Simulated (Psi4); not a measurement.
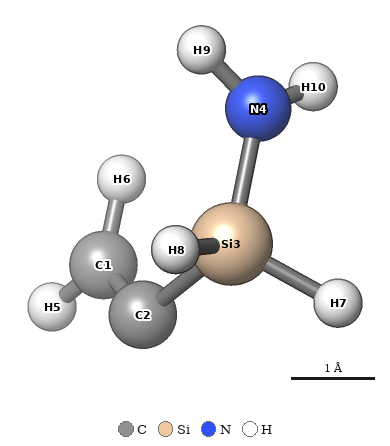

The structure (ball-and-stick view, seen at a tilt; atoms are numbered from 1 in the order of the input). Bond lengths as drawn: C–C 1.33 Å, C–H 1.09 Å, C–Si 1.86 Å, H–N 1.01 Å, H–Si 1.49 Å and N–Si 1.72 Å.

# Single-point calculation, with input and output: C₂H₆NSi

- system: C₂H₆NSi, multiplicity 2
- method: MP2/def2-SVP, UHF (Psi4 1.11)

## The input (calc.py)
```python
import psi4

psi4.set_memory('1600 MB')
psi4.set_num_threads(1)
psi4.core.set_output_file('run.log', False)

with open('c2h6nsi.xyz') as f:
    atoms = ''.join(f.readlines()[2:])
m = psi4.geometry('0 2\n' + atoms + 'symmetry c1')

psi4.set_options({
    'basis': 'def2-SVP',
    'reference': 'uhf',
    'num_frozen_docc': 8,
})

E, wfn = psi4.energy("mp2", return_wfn=True)
print(f'mp2 energy: {E:.10f} Eh')
```

## File c2h6nsi.xyz
```
10
C2H6NSi
C     -0.676100     1.337000    -0.945000
C      0.089300     1.208600     0.135100
Si     0.596500    -0.444500     0.832600
N      0.002900    -1.803700    -0.028600
H     -0.967100     2.304600    -1.344700
H     -1.046800     0.465600    -1.479100
H      0.099500    -0.536600     2.232600
H      2.083200    -0.516700     0.836000
H      0.404900    -2.086000    -0.906300
H     -0.953800    -2.102100     0.056300
```

Hardware: 1 thread of Intel Xeon (Sapphire Rapids), 32 GiB of memory available, shared host.

Launched with:
```bash
python calc.py
```

## Log
```
SCF Algorithm Type (re)set to DF.

   => Loading Basis Set <=

    Name: DEF2-SVP
    Role: ORBITAL
    Keyword: BASIS

         ---------------------------------------------------------
                                   SCF
                              UHF Reference
                        1 Threads,   1525 MiB Core
         ---------------------------------------------------------

  ==> Geometry <==

    Molecular point group: c1
    Full point group: C1

    Geometry (in Angstrom), charge = 0, multiplicity = 2:

       Center              X                  Y                   Z               Mass
    ------------   -----------------  -----------------  -----------------  -----------------
         C           -0.805276248656     1.470789165696    -1.119439779540    12.000000000000
         C           -0.039876248656     1.342389165696    -0.039339779540    12.000000000000
         SI           0.467323751344    -0.310710834304     0.658160220460    27.976926534650
         N           -0.126276248656    -1.669910834304    -0.203039779540    14.003074004430
         H           -1.096276248656     2.438389165696    -1.519139779540     1.007825032230
         H           -1.175976248656     0.599389165696    -1.653539779540     1.007825032230
         H           -0.029676248656    -0.402810834304     2.058160220460     1.007825032230
         H            1.954023751344    -0.382910834304     0.661560220460     1.007825032230
         H            0.275723751344    -1.952210834304    -1.080739779540     1.007825032230
         H           -1.082976248656    -1.968310834304    -0.118139779540     1.007825032230

  Running in c1 symmetry.

  Rotational constants: A =      0.37200  B =      0.13664  C =      0.10538 [cm^-1]
  Rotational constants: A =  11152.26119  B =   4096.35737  C =   3159.36121 [MHz]
  Nuclear repulsion =  150.083791597306799

  Charge       = 0
  Multiplicity = 2
  Electrons    = 39
  Nalpha       = 20
  Nbeta        = 19

  ==> Algorithm <==

  SCF Algorithm Type is DF.
  DIIS enabled.
  MOM disabled.
  Fractional occupation disabled.
  Guess Type is SAD.
  Energy threshold   = 1.00e-08
  Density threshold  = 1.00e-08
  Integral threshold = 1.00e-12

  ==> Primary Basis <==

  Basis Set: DEF2-SVP
    Blend: DEF2-SVP
    Number of shells: 44
    Number of basis functions: 90
    Number of Cartesian functions: 94
    Spherical Harmonics?: true
    Max angular momentum: 2

   => Loading Basis Set <=

    Name: (DEF2-SVP AUX)
    Role: JKFIT
    Keyword: DF_BASIS_SCF

  ==> Integral Setup <==

  DFHelper Memory: AOs need 0.031 GiB; user supplied 1.118 GiB.
  SCF_SUBTYPE=INCORE selected. In-core MEM_DF algorithm will be used.
  Using in-core AOs.

  ==> MemDFJK: Density-Fitted J/K Matrices <==

    J tasked:                   Yes
    K tasked:                   Yes
    wK tasked:                   No
    Memory [MiB]:              1144
    Algorithm:                 Core
    Schwarz Cutoff:           1E-12
    Mask sparsity (%):       1.2840
    Fitting Condition:        1E-10

   => Auxiliary Basis Set <=

  Basis Set: (DEF2-SVP AUX)
    Blend: DEF2-UNIVERSAL-JKFIT
    Number of shells: 149
    Number of basis functions: 463
    Number of Cartesian functions: 546
    Spherical Harmonics?: true
    Max angular momentum: 4

  Minimum eigenvalue in the overlap matrix is 3.3951826702E-03.
  Reciprocal condition number of the overlap matrix is 6.5587483501E-04.
    Using symmetric orthogonalization.

  ==> Pre-Iterations <==

  SCF Guess: Superposition of Atomic Densities via on-the-fly atomic UHF (no occupation information).

   -------------------------
    Irrep   Nso     Nmo
   -------------------------
     A         90      90
   -------------------------
    Total      90      90
   -------------------------

  ==> Iterations <==

                           Total Energy        Delta E     RMS |[F,P]|

   @DF-UHF iter SAD:  -421.33831603666704   -4.21338e+02   0.00000e+00
   @DF-UHF iter   1:  -422.22723710788432   -8.88921e-01   5.01194e-03 ADIIS/DIIS
   @DF-UHF iter   2:  -422.33596025006557   -1.08723e-01   2.42644e-03 ADIIS/DIIS
   @DF-UHF iter   3:  -422.36030470088775   -2.43445e-02   5.79243e-04 ADIIS/DIIS
   @DF-UHF iter   4:  -422.36413754002911   -3.83284e-03   2.30374e-04 ADIIS/DIIS
   @DF-UHF iter   5:  -422.36494046344836   -8.02923e-04   1.53842e-04 ADIIS/DIIS
   @DF-UHF iter   6:  -422.36566935855825   -7.28895e-04   1.34524e-04 ADIIS/DIIS
   @DF-UHF iter   7:  -422.36639780544238   -7.28447e-04   1.25153e-04 ADIIS/DIIS
   @DF-UHF iter   8:  -422.36749520749800   -1.09740e-03   1.09197e-04 ADIIS/DIIS
   @DF-UHF iter   9:  -422.36910660033720   -1.61139e-03   4.53250e-05 DIIS
   @DF-UHF iter  10:  -422.36911998913888   -1.33888e-05   2.80687e-05 DIIS
   @DF-UHF iter  11:  -422.36917276130441   -5.27722e-05   7.91649e-06 DIIS
   @DF-UHF iter  12:  -422.36916995012234    2.81118e-06   8.21105e-06 DIIS
   @DF-UHF iter  13:  -422.36917418841358   -4.23829e-06   2.35388e-06 DIIS
   @DF-UHF iter  14:  -422.36917456400795   -3.75594e-07   3.22463e-07 DIIS
   @DF-UHF iter  15:  -422.36917456529795   -1.29000e-09   1.42657e-07 DIIS
   @DF-UHF iter  16:  -422.36917456523065    6.73026e-11   9.98190e-08 DIIS
   @DF-UHF iter  17:  -422.36917456565823   -4.27576e-10   3.29104e-08 DIIS
   @DF-UHF iter  18:  -422.36917456567534   -1.71099e-11   1.55906e-08 DIIS
   @DF-UHF iter  19:  -422.36917456568301   -7.67386e-12   5.12944e-09 DIIS
  Energy and wave function converged.

  ==> Post-Iterations <==

   @Spin Contamination Metric:   2.259935191E-01
   @S^2 Expected:                7.500000000E-01
   @S^2 Observed:                9.759935191E-01
   @S   Expected:                5.000000000E-01
   @S   Observed:                5.000000000E-01

    Orbital Energies [Eh]
    ---------------------

    Alpha Occupied:

       1A    -68.766012     2A    -15.542164     3A    -11.244600
       4A    -11.231819     5A     -6.133154     6A     -4.244303
       7A     -4.243704     8A     -4.243498     9A     -1.128877
      10A     -1.029941    11A     -0.779301    12A     -0.694510
      13A     -0.665371    14A     -0.620949    15A     -0.574985
      16A     -0.506343    17A     -0.484868    18A     -0.438813
      19A     -0.395070    20A     -0.383276

    Alpha Virtual:

      21A      0.156208    22A      0.159184    23A      0.223896
      24A      0.232865    25A      0.237499    26A      0.240609
      27A      0.254102    28A      0.276031    29A      0.311765
      30A      0.359151    31A      0.482983    32A      0.484206
      33A      0.551417    34A      0.597146    35A      0.615145
      36A      0.646839    37A      0.667171    38A      0.707938
      39A      0.716417    40A      0.739228    41A      0.771978
      42A      0.787534    43A      0.818203    44A      0.840288
      45A      0.862054    46A      0.896860    47A      0.963234
      48A      0.970693    49A      1.027754    50A      1.050472
      51A      1.104633    52A      1.128504    53A      1.144895
      54A      1.145819    55A      1.199024    56A      1.232738
      57A      1.324881    58A      1.462908    59A      1.542932
      60A      1.612544    61A      1.730437    62A      1.796053
      63A      1.848251    64A      1.867892    65A      1.944875
      66A      1.970475    67A      1.988396    68A      2.020890
      69A      2.029214    70A      2.054632    71A      2.127913
      72A      2.156487    73A      2.196789    74A      2.320050
      75A      2.372078    76A      2.468460    77A      2.488143
      78A      2.509459    79A      2.587582    80A      2.615585
      81A      2.694310    82A      2.772254    83A      2.922340
      84A      2.962001    85A      3.113295    86A      3.146661
      87A      3.255895    88A      3.437232    89A      3.495476
      90A      3.690476

    Beta Occupied:

       1A    -68.765948     2A    -15.540819     3A    -11.246556
       4A    -11.208088     5A     -6.132964     6A     -4.244258
       7A     -4.243726     8A     -4.243177     9A     -1.124677
      10A     -1.003915    11A     -0.750544    12A     -0.670079
      13A     -0.664470    14A     -0.596382    15A     -0.557967
      16A     -0.482675    17A     -0.473622    18A     -0.408709
      19A     -0.392612

    Beta Virtual:

      20A      0.098375    21A      0.153056    22A      0.164733
      23A      0.225419    24A      0.233817    25A      0.247836
      26A      0.250537    27A      0.274296    28A      0.279994
      29A      0.328559    30A      0.366665    31A      0.485781
      32A      0.495092    33A      0.564407    34A      0.614168
      35A      0.634653    36A      0.661790    37A      0.693229
      38A      0.703076    39A      0.738559    40A      0.757983
      41A      0.764628    42A      0.807477    43A      0.838934
      44A      0.864464    45A      0.887876    46A      0.904490
      47A      0.968381    48A      0.971453    49A      1.034286
      50A      1.062488    51A      1.123810    52A      1.137590
      53A      1.148173    54A      1.156508    55A      1.212115
      56A      1.234556    57A      1.331997    58A      1.444658
      59A      1.543927    60A      1.621243    61A      1.744191
      62A      1.809250    63A      1.854908    64A      1.874984
      65A      1.946744    66A      1.971510    67A      1.999627
      68A      2.023408    69A      2.068362    70A      2.121699
      71A      2.147217    72A      2.161909    73A      2.204114
      74A      2.340398    75A      2.391698    76A      2.468765
      77A      2.493061    78A      2.509671    79A      2.577418
      80A      2.636729    81A      2.722838    82A      2.778603
      83A      2.925050    84A      2.964218    85A      3.118207
      86A      3.149434    87A      3.257691    88A      3.444088
      89A      3.496702    90A      3.691373

    Final Occupation by Irrep:
              A
    DOCC [    19 ]
    SOCC [     1 ]
    NA   [    20 ]
    NB   [    19 ]

  @DF-UHF Final Energy:  -422.36917456568301

   => Energetics <=

    Nuclear Repulsion Energy =            150.0837915973067993
    One-Electron Energy =                -878.8031848698961994
    Two-Electron Energy =                 306.3502187069063893
    Total Energy =                       -422.3691745656830108

  UHF NO Occupations:
  HONO-2 :   18  A 1.9964350
  HONO-1 :   19  A 1.8879523
  HONO-0 :   20  A 1.0000000
  LUNO+0 :   21  A 0.1120477
  LUNO+1 :   22  A 0.0035650
  LUNO+2 :   23  A 0.0016954
  LUNO+3 :   24  A 0.0009645

Computation Completed

Properties will be evaluated at   0.000000,   0.000000,   0.000000 [a0]

Properties computed using the SCF density matrix

 Multipole Moments:

 ------------------------------------------------------------------------------------
     Multipole            Electronic (a.u.)      Nuclear  (a.u.)        Total (a.u.)
 ------------------------------------------------------------------------------------

 L = 1.  Multiply by 2.5417464519 to convert [e a0] to [Debye]
 Dipole X            :          0.6238510           -1.0723699           -0.4485189
 Dipole Y            :          1.2277534           -1.5660586           -0.3383053
 Dipole Z            :          0.8949667           -1.5336099           -0.6386432
 Magnitude           :                                                    0.8505791

 ------------------------------------------------------------------------------------

	total time  =          2 seconds =       0.03 minutes

  //>>>>>>>>>>>>>>>>>>>>>>>>>>>>>>>>>>>//
  //               DFMP2               //
  //<<<<<<<<<<<<<<<<<<<<<<<<<<<<<<<<<<<//

   => Loading Basis Set <=

    Name: (DEF2-SVP AUX)
    Role: RIFIT
    Keyword: DF_BASIS_MP2

	 --------------------------------------------------------
	                          DF-MP2
	      2nd-Order Density-Fitted Moller-Plesset Theory
	              UMP2 Wavefunction,   1 Threads

	 --------------------------------------------------------

	 --------------------------------------------------------
	                 NBF =    90, NAUX =   290
	 --------------------------------------------------------
	   CLASS    FOCC     OCC    AOCC    AVIR     VIR    FVIR
	   ALPHA       8      20      12      70      70       0
	    BETA       8      19      11      71      71       0
	 --------------------------------------------------------

	-----------------------------------------------------------
	 ==================> DF-MP2 Energies <====================
	-----------------------------------------------------------
	 Reference Energy          =    -422.3691745656830108 [Eh]
	 Singles Energy            =      -0.0000000000000000 [Eh]
	 Same-Spin Energy          =      -0.1138758099499345 [Eh]
	 Opposite-Spin Energy      =      -0.3771621558423153 [Eh]
	 Correlation Energy        =      -0.4910379657922498 [Eh]
	 Total Energy              =    -422.8602125314752698 [Eh]
	-----------------------------------------------------------
	 ================> DF-SCS-MP2 Energies <==================
	-----------------------------------------------------------
	 SCS Same-Spin Scale       =       0.3333333333333333 [-]
	 SCS Opposite-Spin Scale   =       1.2000000000000000 [-]
	 SCS Same-Spin Energy      =      -0.0379586033166448 [Eh]
	 SCS Opposite-Spin Energy  =      -0.4525945870107784 [Eh]
	 SCS Correlation Energy    =      -0.4905531903274232 [Eh]
	 SCS Total Energy          =    -422.8597277560104430 [Eh]
	-----------------------------------------------------------

	total time  =          0 seconds =       0.00 minutes
```

## Standard output
```
mp2 energy: -422.8602125315 Eh
```

## Summary

```tsv
quantity	value
outcome	converged
total energy	−422.860213 hartree
SCF energy	−422.369175 hartree
MP2 energy	−422.860213 hartree
correlation energy	−0.491038 hartree
basis functions	90
⟨S²⟩	0.976
wall time	2.7 s
peak memory	0.22 GiB
```

## Notes

Further notes kept with the run: spin contaminated. ⟨S²⟩ is 0.98 against 0.75 for a pure state: the solution is spin-contaminated.
